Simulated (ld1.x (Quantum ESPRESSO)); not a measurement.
Run report: Ba, pseudopotential generation

- system: barium (Ba, Z = 56), core [Kr] 4d10 5s2, reference valence 5p6 5d0 6s1.5 6p0.5, valence charge 8.
- method: PAW potential, PBEsol, fully relativistic, made with ld1.x (Quantum ESPRESSO) 7.5

Input:
```
 &input
   title='Ba', zed=56., rel=2, dft='PBESOL', iswitch=3,
   config='[Xe] 5d0 6s1.5 6p0.5', rel_dist='average',
   nld=5, rlderiv=4.85, eminld=-3.0, emaxld=5.0, deld=0.02
 /
 &inputp
   pseudotype=3, lpaw=.true., tm=.true., lloc=-1, rcloc=3.35,
   nlcc=.true., new_core_ps=.true., rcore=2.30,
   which_augfun='PSQ', rmatch_augfun_nc=.true.,
   file_pseudopw='Ba.UPF', file_wfcaegen='ae.wfc', file_wfcncgen='nc.wfc', file_beta='beta', file_chi='chi', file_wfcusgen='us.wfc'
 /
6
6S  1  0   1.50   0.00  3.50  4.45  0.0
6S  1  0   0.00   2.75  3.50  4.45  0.0
5P  2  1   6.00   0.00  3.60  3.90  0.0
6P  3  1   0.50   0.00  3.60  3.90  0.0
5D  3  2   0.00   0.00  2.70  3.35  0.0
5D  3  2   0.00   0.15  2.70  3.35  0.0
 &test
   configts(1)='5p6 5d0 6s1.5 6p0.5'
 /
```

Launched with:
```bash
ld1.x < Ba.in > Ba.out
```

The program's output:
```
     Program LD1 v.7.5
     --------------------------- All-electron run ----------------------------

     Ba
     dirac relativistic calculation

     atomic number is 56.00
     dft =PBESOL   lsd =0 sic =0 latt =0  beta=0.20 tr2=1.0E-14
     Exchange-correlation= PBESOL
                           (   1   4  10   8   0   0   0)
     mesh =1251 r(mesh) =  99.44933 a.u. xmin = -7.00 dx = 0.01250
     1 Ry =  13.60569312 eV, c = 137.03599908

     n l j   nl                  e(Ry)          e(Ha)          e(eV)
     Spin orbit split results
     1 0 0.5 1S 1( 2.00)     -2735.0999     -1367.5499    -37212.9296
     2 0 0.5 2S 1( 2.00)      -432.2011      -216.1005     -5880.3955
     2 1 0.5 2P 1( 2.00)      -407.1627      -203.5813     -5539.7302
     2 1 1.5 2P 1( 4.00)      -379.1253      -189.5626     -5158.2623
     3 0 0.5 3S 1( 2.00)       -91.2517       -45.6258     -1241.5426
     3 1 0.5 3P 1( 2.00)       -80.7425       -40.3713     -1098.5577
     3 1 1.5 3P 1( 4.00)       -75.3241       -37.6620     -1024.8364
     4 0 0.5 4S 1( 2.00)       -17.9263        -8.9632      -243.9004
     4 1 0.5 4P 1( 2.00)       -14.1070        -7.0535      -191.9356
     4 1 1.5 4P 1( 4.00)       -12.9744        -6.4872      -176.5254
     3 2 1.5 3D 1( 4.00)       -56.8745       -28.4373      -773.8172
     3 2 2.5 3D 1( 6.00)       -55.7190       -27.8595      -758.0960
     5 0 0.5 5S 1( 2.00)        -2.5174        -1.2587       -34.2504
     5 1 0.5 5P 1( 2.00)        -1.5258        -0.7629       -20.7598
     5 1 1.5 5P 1( 4.00)        -1.3719        -0.6860       -18.6657
     4 2 1.5 4D 1( 4.00)        -6.7363        -3.3681       -91.6518
     4 2 2.5 4D 1( 6.00)        -6.5439        -3.2719       -89.0340
     5 2 1.5 5D 1( 0.00)        -0.1852        -0.0926        -2.5199
     5 2 2.5 5D 1( 0.00)        -0.1757        -0.0878        -2.3900
     6 0 0.5 6S 1( 1.50)        -0.2606        -0.1303        -3.5458
     6 1 0.5 6P 1( 0.17)        -0.1174        -0.0587        -1.5977
     6 1 1.5 6P 1( 0.33)        -0.1068        -0.0534        -1.4537
     Averaged results
     1 0     1S 1( 2.00)     -2735.0999     -1367.5499    -37212.9296
     2 0     2S 1( 2.00)      -432.2011      -216.1005     -5880.3955
     2 1     2P 1( 6.00)      -388.4711      -194.2355     -5285.4182
     3 0     3S 1( 2.00)       -91.2517       -45.6258     -1241.5426
     3 1     3P 1( 6.00)       -77.1302       -38.5651     -1049.4102
     4 0     4S 1( 2.00)       -17.9263        -8.9632      -243.9004
     4 1     4P 1( 6.00)       -13.3519        -6.6760      -181.6621
     3 2     3D 1(10.00)       -56.1812       -28.0906      -764.3845
     5 0     5S 1( 2.00)        -2.5174        -1.2587       -34.2504
     5 1     5P 1( 6.00)        -1.4232        -0.7116       -19.3637
     4 2     4D 1(10.00)        -6.6208        -3.3104       -90.0811
     5 2     5D 1( 0.00)        -0.1795        -0.0897        -2.4419
     6 0     6S 1( 1.50)        -0.2606        -0.1303        -3.5458
     6 1     6P 1( 0.50)        -0.1104        -0.0552        -1.5017

     final scf error:  8.1E-15 reached in  21 iterations

     Etot =  -16272.170768 Ry,   -8136.085384 Ha, -221394.161910 eV

     Ekin =   17370.534489 Ry,    8685.267244 Ha,  236338.161635 eV
     Encl =  -39579.219051 Ry,  -19789.609525 Ha, -538502.708454 eV
     Eh   =    6326.391544 Ry,    3163.195772 Ha,   86074.941924 eV
     Exc  =    -389.877750 Ry,    -194.938875 Ha,   -5304.557015 eV

     normalization and overlap integrals

     s(1S/1S) =  1.000000  <r> =   0.0256  <r2> =    0.0009  r(max) =   0.0164
     s(2S/2S) =  1.000000  <r> =   0.1093  <r2> =    0.0142  r(max) =   0.0930
     s(2P/2P) =  1.000000  <r> =   0.0920  <r2> =    0.0104  r(max) =   0.0715
     s(2P/2P) =  1.000000  <r> =   0.0979  <r2> =    0.0117  r(max) =   0.0761
     s(3S/3S) =  1.000000  <r> =   0.2918  <r2> =    0.0974  r(max) =   0.2657
     s(3P/3P) =  1.000000  <r> =   0.2817  <r2> =    0.0922  r(max) =   0.2528
     s(3P/3P) =  1.000000  <r> =   0.2936  <r2> =    0.0999  r(max) =   0.2657
     s(4S/4S) =  1.000000  <r> =   0.6741  <r2> =    0.5130  r(max) =   0.6217
     s(4P/4P) =  1.000000  <r> =   0.6971  <r2> =    0.5530  r(max) =   0.6374
     s(4P/4P) =  1.000000  <r> =   0.7244  <r2> =    0.5971  r(max) =   0.6618
     s(3D/3D) =  1.000000  <r> =   0.2645  <r2> =    0.0827  r(max) =   0.2122
     s(3D/3D) =  1.000000  <r> =   0.2682  <r2> =    0.0849  r(max) =   0.2175
     s(5S/5S) =  1.000000  <r> =   1.6375  <r2> =    3.0154  r(max) =   1.4728
     s(5P/5P) =  1.000000  <r> =   1.8592  <r2> =    3.9225  r(max) =   1.6277
     s(5P/5P) =  1.000000  <r> =   1.9444  <r2> =    4.2934  r(max) =   1.6899
     s(4D/4D) =  1.000000  <r> =   0.7950  <r2> =    0.7347  r(max) =   0.6870
     s(4D/4D) =  1.000000  <r> =   0.8051  <r2> =    0.7533  r(max) =   0.6957
     s(5D/5D) =  1.000000  <r> =   3.4155  <r2> =   14.2164  r(max) =   2.4282
     s(5D/5D) =  1.000000  <r> =   3.4970  <r2> =   14.9142  r(max) =   2.4897
     s(6S/6S) =  1.000000  <r> =   4.7366  <r2> =   25.3347  r(max) =   4.1048
     s(6P/6P) =  1.000000  <r> =   6.1143  <r2> =   42.4917  r(max) =   5.2051
     s(6P/6P) =  1.000000  <r> =   6.3651  <r2> =   46.0449  r(max) =   5.4040

     ------------------------ End of All-electron run ------------------------

     --------------------- Generating PAW atomic setup --------------------

      Generating local potential from pseudized AE potential:
      Matching radius rcloc =   3.3500

      Local pseudo, rcloc= 3.319 Estimated cut-off energy=     2.24 Ry

      Computing core charge for nlcc:

       r > 2.31 : true rho core
      Core charge pseudized with two Bessel functions
      Integrated core pseudo-charge :   3.64

     Fully relativistic calculation: |psi|^2

     Wfc 6S LC norm =  0.99997881 SC norm =  0.00002036 missing  0.00000084
     Speed at rcutus      0.225 a.u.,  v/c =  0.001645,  (v/c)^2 =  0.00000271

     Wfc 5P LC norm =  0.99986173 SC norm =  0.00013826 missing  0.00000000
     Speed at rcutus      0.137 a.u.,  v/c =  0.001002,  (v/c)^2 = -0.00000100

     Wfc 5P LC norm =  0.99987290 SC norm =  0.00012709 missing  0.00000001
     Speed at rcutus      0.148 a.u.,  v/c =  0.001083,  (v/c)^2 = -0.00000117

     Wfc 6P LC norm =  0.99998789 SC norm =  0.00001202 missing  0.00000009
     Speed at rcutus      0.255 a.u.,  v/c =  0.001858,  (v/c)^2 =  0.00000345

     Wfc 6P LC norm =  0.99998873 SC norm =  0.00000974 missing  0.00000153
     Speed at rcutus      0.237 a.u.,  v/c =  0.001726,  (v/c)^2 =  0.00000298

     Wfc 5D LC norm =  0.99995588 SC norm =  0.00004411 missing  0.00000001
     Speed at rcutus      0.390 a.u.,  v/c =  0.002846,  (v/c)^2 =  0.00000810

     Wfc 5D LC norm =  0.99995787 SC norm =  0.00004121 missing  0.00000091
     Speed at rcutus      0.393 a.u.,  v/c =  0.002870,  (v/c)^2 =  0.00000824
      Wfc-us  6S rcutus= 4.480  Estimated cut-off energy=     6.22 Ry
      Wfc-us  6S rcutus= 4.480  Estimated cut-off energy=     3.31 Ry
      Wfc-us  5P rcutus= 3.856  Estimated cut-off energy=     6.03 Ry
      Wfc-us  5P rcutus= 3.856  Estimated cut-off energy=     5.97 Ry
      Wfc-us  6P rcutus= 3.856  Estimated cut-off energy=    11.29 Ry
      Wfc-us  6P rcutus= 3.856  Estimated cut-off energy=    11.21 Ry
      Wfc-us  5D rcutus= 3.319  Estimated cut-off energy=    10.34 Ry
      Wfc-us  5D rcutus= 3.319  Estimated cut-off energy=    10.32 Ry
      Wfc-us  5D rcutus= 3.319  Estimated cut-off energy=    11.81 Ry
      Wfc-us  5D rcutus= 3.319  Estimated cut-off energy=    11.65 Ry

     Required augmentation: PSQ   radius:    4.450000

     Q pseudized with Bessel functions
     Expected ecutrho=      71.6783 due to l1=  2   l2=  2

     Estimated PAW energy = -413.004991 Ryd

     The PAW screened D coefficients
     2.51003    -5.59276     0.00000     0.00000     0.00000     0.00000
     0.00000     0.00000     0.00000     0.00000
    -5.59276    13.26237     0.00000     0.00000     0.00000     0.00000
     0.00000     0.00000     0.00000     0.00000
     0.00000     0.00000    -1.11895     0.00000     0.38293     0.00000
     0.00000     0.00000     0.00000     0.00000
     0.00000     0.00000     0.00000    -0.88831     0.00000     0.38359
     0.00000     0.00000     0.00000     0.00000
     0.00000     0.00000     0.38293     0.00000     0.27286     0.00000
     0.00000     0.00000     0.00000     0.00000
     0.00000     0.00000     0.00000     0.38359     0.00000     0.25859
     0.00000     0.00000     0.00000     0.00000
     0.00000     0.00000     0.00000     0.00000     0.00000     0.00000
    -0.05929     0.00000    -0.04068     0.00000
     0.00000     0.00000     0.00000     0.00000     0.00000     0.00000
     0.00000    -0.04720     0.00000    -0.03287
     0.00000     0.00000     0.00000     0.00000     0.00000     0.00000
    -0.04068     0.00000    -0.02524     0.00000
     0.00000     0.00000     0.00000     0.00000     0.00000     0.00000
     0.00000    -0.03287     0.00000    -0.02036

     The PAW descreened D coefficients (US)
    -1.57362     3.25741     0.00000     0.00000     0.00000     0.00000
     0.00000     0.00000     0.00000     0.00000
     3.25741    -5.27303     0.00000     0.00000     0.00000     0.00000
     0.00000     0.00000     0.00000     0.00000
     0.00000     0.00000     1.56868     0.00000    -0.39274     0.00000
     0.00000     0.00000     0.00000     0.00000
     0.00000     0.00000     0.00000     1.48786     0.00000    -0.35794
     0.00000     0.00000     0.00000     0.00000
     0.00000     0.00000    -0.39274     0.00000    -2.13591     0.00000
     0.00000     0.00000     0.00000     0.00000
     0.00000     0.00000     0.00000    -0.35794     0.00000    -1.75684
     0.00000     0.00000     0.00000     0.00000
     0.00000     0.00000     0.00000     0.00000     0.00000     0.00000
     0.32044     0.00000     0.43564     0.00000
     0.00000     0.00000     0.00000     0.00000     0.00000     0.00000
     0.00000     0.56753     0.00000     0.25115
     0.00000     0.00000     0.00000     0.00000     0.00000     0.00000
     0.43564     0.00000     0.09498     0.00000
     0.00000     0.00000     0.00000     0.00000     0.00000     0.00000
     0.00000     0.25115     0.00000     0.05741

     ------------------- End of pseudopotential generation -------------------

     --------------------------- All-electron run ----------------------------

     Ba
     dirac relativistic calculation

     atomic number is 56.00
     dft = SLA  PW   PSX  PSC   lsd =0 sic =0 latt =0  beta=0.20 tr2=1.0E-14
     Exchange-correlation=  SLA  PW   PSX  PSC
                           (   1   4  10   8   0   0   0)
     mesh =1251 r(mesh) =  99.44933 a.u. xmin = -7.00 dx = 0.01250
     1 Ry =  13.60569312 eV, c = 137.03599908

     n l j   nl                  e(Ry)          e(Ha)          e(eV)
     Spin orbit split results
     1 0 0.5 1S 1( 2.00)     -2735.0999     -1367.5499    -37212.9296
     2 0 0.5 2S 1( 2.00)      -432.2011      -216.1005     -5880.3955
     2 1 0.5 2P 1( 2.00)      -407.1627      -203.5813     -5539.7302
     2 1 1.5 2P 1( 4.00)      -379.1253      -189.5626     -5158.2623
     3 0 0.5 3S 1( 2.00)       -91.2517       -45.6258     -1241.5426
     3 1 0.5 3P 1( 2.00)       -80.7425       -40.3713     -1098.5577
     3 1 1.5 3P 1( 4.00)       -75.3241       -37.6620     -1024.8364
     4 0 0.5 4S 1( 2.00)       -17.9263        -8.9632      -243.9004
     4 1 0.5 4P 1( 2.00)       -14.1070        -7.0535      -191.9356
     4 1 1.5 4P 1( 4.00)       -12.9744        -6.4872      -176.5254
     3 2 1.5 3D 1( 4.00)       -56.8745       -28.4373      -773.8172
     3 2 2.5 3D 1( 6.00)       -55.7190       -27.8595      -758.0960
     5 0 0.5 5S 1( 2.00)        -2.5174        -1.2587       -34.2504
     5 1 0.5 5P 1( 2.00)        -1.5258        -0.7629       -20.7598
     5 1 1.5 5P 1( 4.00)        -1.3719        -0.6860       -18.6657
     4 2 1.5 4D 1( 4.00)        -6.7363        -3.3681       -91.6518
     4 2 2.5 4D 1( 6.00)        -6.5439        -3.2719       -89.0340
     5 2 1.5 5D 1( 0.00)        -0.1852        -0.0926        -2.5199
     5 2 2.5 5D 1( 0.00)        -0.1757        -0.0878        -2.3900
     6 0 0.5 6S 1( 1.50)        -0.2606        -0.1303        -3.5458
     6 1 0.5 6P 1( 0.17)        -0.1174        -0.0587        -1.5977
     6 1 1.5 6P 1( 0.33)        -0.1068        -0.0534        -1.4537
     Averaged results
     1 0     1S 1( 2.00)     -2735.0999     -1367.5499    -37212.9296
     2 0     2S 1( 2.00)      -432.2011      -216.1005     -5880.3955
     2 1     2P 1( 6.00)      -388.4711      -194.2355     -5285.4182
     3 0     3S 1( 2.00)       -91.2517       -45.6258     -1241.5426
     3 1     3P 1( 6.00)       -77.1302       -38.5651     -1049.4102
     4 0     4S 1( 2.00)       -17.9263        -8.9632      -243.9004
     4 1     4P 1( 6.00)       -13.3519        -6.6760      -181.6621
     3 2     3D 1(10.00)       -56.1812       -28.0906      -764.3845
     5 0     5S 1( 2.00)        -2.5174        -1.2587       -34.2504
     5 1     5P 1( 6.00)        -1.4232        -0.7116       -19.3637
     4 2     4D 1(10.00)        -6.6208        -3.3104       -90.0811
     5 2     5D 1( 0.00)        -0.1795        -0.0897        -2.4419
     6 0     6S 1( 1.50)        -0.2606        -0.1303        -3.5458
     6 1     6P 1( 0.50)        -0.1104        -0.0552        -1.5017

     final scf error:  8.1E-15 reached in  21 iterations

     Etot =  -16272.170768 Ry,   -8136.085384 Ha, -221394.161910 eV

     Ekin =   17370.534489 Ry,    8685.267244 Ha,  236338.161635 eV
     Encl =  -39579.219051 Ry,  -19789.609525 Ha, -538502.708454 eV
     Eh   =    6326.391544 Ry,    3163.195772 Ha,   86074.941924 eV
     Exc  =    -389.877750 Ry,    -194.938875 Ha,   -5304.557015 eV

     normalization and overlap integrals

     s(1S/1S) =  1.000000  <r> =   0.0256  <r2> =    0.0009  r(max) =   0.0164
     s(2S/2S) =  1.000000  <r> =   0.1093  <r2> =    0.0142  r(max) =   0.0930
     s(2P/2P) =  1.000000  <r> =   0.0920  <r2> =    0.0104  r(max) =   0.0715
     s(2P/2P) =  1.000000  <r> =   0.0979  <r2> =    0.0117  r(max) =   0.0761
     s(3S/3S) =  1.000000  <r> =   0.2918  <r2> =    0.0974  r(max) =   0.2657
     s(3P/3P) =  1.000000  <r> =   0.2817  <r2> =    0.0922  r(max) =   0.2528
     s(3P/3P) =  1.000000  <r> =   0.2936  <r2> =    0.0999  r(max) =   0.2657
     s(4S/4S) =  1.000000  <r> =   0.6741  <r2> =    0.5130  r(max) =   0.6217
     s(4P/4P) =  1.000000  <r> =   0.6971  <r2> =    0.5530  r(max) =   0.6374
     s(4P/4P) =  1.000000  <r> =   0.7244  <r2> =    0.5971  r(max) =   0.6618
     s(3D/3D) =  1.000000  <r> =   0.2645  <r2> =    0.0827  r(max) =   0.2122
     s(3D/3D) =  1.000000  <r> =   0.2682  <r2> =    0.0849  r(max) =   0.2175
     s(5S/5S) =  1.000000  <r> =   1.6375  <r2> =    3.0154  r(max) =   1.4728
     s(5P/5P) =  1.000000  <r> =   1.8592  <r2> =    3.9225  r(max) =   1.6277
     s(5P/5P) =  1.000000  <r> =   1.9444  <r2> =    4.2934  r(max) =   1.6899
     s(4D/4D) =  1.000000  <r> =   0.7950  <r2> =    0.7347  r(max) =   0.6870
     s(4D/4D) =  1.000000  <r> =   0.8051  <r2> =    0.7533  r(max) =   0.6957
     s(5D/5D) =  1.000000  <r> =   3.4155  <r2> =   14.2164  r(max) =   2.4282
     s(5D/5D) =  1.000000  <r> =   3.4970  <r2> =   14.9142  r(max) =   2.4897
     s(6S/6S) =  1.000000  <r> =   4.7366  <r2> =   25.3347  r(max) =   4.1048
     s(6P/6P) =  1.000000  <r> =   6.1143  <r2> =   42.4917  r(max) =   5.2051
     s(6P/6P) =  1.000000  <r> =   6.3651  <r2> =   46.0449  r(max) =   5.4040

     ------------------------ End of All-electron run ------------------------

     Computing logarithmic derivative in   4.85941

       Warning: n=1, l=0 expected 0 nodes, found 1
       Setting wfc to zero for this iteration
       (This warning will only be printed once per wavefunction)

       Zero norm: self consistency problem; state:  5 (l=  0, j=0.5)

       Warning: n=2, l=1 expected 0 nodes, found 1
       Setting wfc to zero for this iteration
       (This warning will only be printed once per wavefunction)

       Zero norm: self consistency problem; state:  1 (l=  1, j=0.5)
       Zero norm: self consistency problem; state:  5 (l=  0, j=0.5)
       Zero norm: self consistency problem; state:  5 (l=  0, j=0.5)
       Zero norm: self consistency problem; state:  5 (l=  0, j=0.5)

       Warning: n=3, l=1 expected 1 nodes, found 0
       Setting wfc to zero for this iteration
       (This warning will only be printed once per wavefunction)

       Zero norm: self consistency problem; state:  5 (l=  0, j=0.5)
       Zero norm: self consistency problem; state:  6 (l=  1, j=0.5)
       Zero norm: self consistency problem; state:  7 (l=  1, j=1.5)
       Zero norm: self consistency problem; state:  1 (l=  1, j=0.5)
       Zero norm: self consistency problem; state:  2 (l=  1, j=1.5)
       Zero norm: self consistency problem; state:  5 (l=  0, j=0.5)

 %%%%%%%%%%%%%%%%%%%%%%%%%%%%%%%%%%%%%%%%%%%%%%%%%%%%%%%%%%%%%%%%%%%%%%%%%%%%%%
     Error in routine new_paw_hamiltonian (1):
     negative rho
 %%%%%%%%%%%%%%%%%%%%%%%%%%%%%%%%%%%%%%%%%%%%%%%%%%%%%%%%%%%%%%%%%%%%%%%%%%%%%%

     stopping ...
```

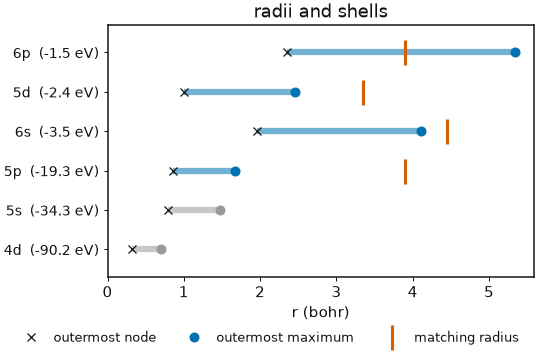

*Outer shells of the all-electron reference atom: each bar runs from the outermost node (or the nucleus) to the outermost maximum of u(r); the tick is the radius chosen for the pseudo-wave. Shells without a tick have no pseudo-wave of their own. Levels, nodes and maxima are from ld1.x, scalar-relativistic.*

- Radii against the shells: 5p: 3.90 bohr, outside the maximum; 6s: 4.45 bohr, outside the maximum; 5d: 3.35 bohr, outside the maximum; 6p: 3.90 bohr, between node and maximum.

Outcome:

- outcome: ended with an error
- hardware: 1 CPU thread, shared host
- wall time: 0.79 s

Diagnosis:

The generator stopped with the message “new_paw_hamiltonian: negative rho”. In words: the spherical valence density built from the smooth waves and the augmentation charge turned negative at some radius.
